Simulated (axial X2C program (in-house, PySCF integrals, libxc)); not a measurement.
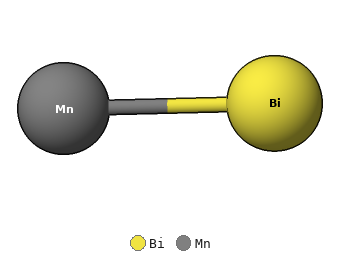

*The molecule at the reference distance of 2.646 Å.*

Run report: BiMn, relativistic diatomic calculation

System: BiMn, single determinant with M_S = 4 and |Λ| = 0.
Method: M06, spin-free X2C-1e, Bi dyall-cv3z, Mn dyall-cv3z (cores contracted) (axial X2C program (in-house, PySCF integrals, libxc)).

**Input**
```
{"zs": [83, 25], "q": 0, "bas": ["dyall-cv3z", "dyall-cv3z"], "levels": ["PBE0", "HF", "M06"], "cc": true, "r0": 2.7, "thr": -1.0, "nmax": 90, "npts": 10, "nst": 2, "ntry": 6}
```

The line is the task of a batch: nuclear charges, charge, bases, the levels to run, a first guess of the distance and further settings. This report covers M06 without spin-orbit coupling. The log is that of the reference distance 2.646 Å.

Launched within a batch (the task file carries these settings):
```bash
python <driver script> task.json out
```

**Log**
```
spin-free X2C-1e  M06
basis functions 263  fitting functions 1456  grid points 5803
iter        total energy     max residual
   1     -22694.380563334     5.54e-01
   2     -22694.400060696     2.22e-02
   3     -22694.403345946     1.02e-01
   4     -22694.405332948     3.08e-03
   5     -22694.405446597     1.05e-02
   6     -22694.405547405     1.04e-03
   7     -22694.405554032     1.99e-03
   8     -22694.405558721     1.33e-04
   9     -22694.405558898     1.40e-04
  10     -22694.405558988     1.56e-05
  11     -22694.405558990     9.49e-06
converged
one-electron -31863.14282783  Coulomb 9210.42420746  exact exchange -121.25826209  xc functional -335.41080528  nuclear repulsion 414.98212874
```

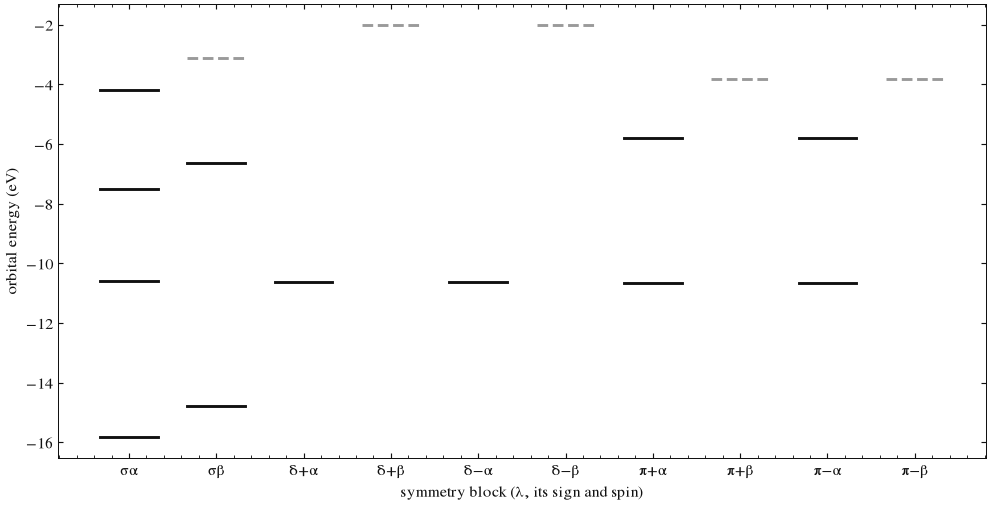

*Orbital energies near the frontier at 2.65 Å, filled (solid) and empty (dashed); a label such as π−α means λ = −1 and α spin.*

The highest filled orbital (σα; 35 % Mn s, 33 % Mn p) lies at −4.20 eV, the lowest empty one (π+β; 74 % Bi p, 15 % Mn d) at −3.83 eV.

**Outcome**

```
                    quantity                                                                 value
                     outcome                           not converged in a step after the SCF shown
largest ⟨S²⟩ along the curve                                                                 20.00
                    hardware  1 thread of Arm Neoverse V1, 24 GiB of memory available, shared host
                   wall time                                                                  19 s
                 peak memory                                                               0.9 GiB
```

**Diagnosis**

The SCF whose log is shown converged, but a later step did not. The run therefore gave no full result.
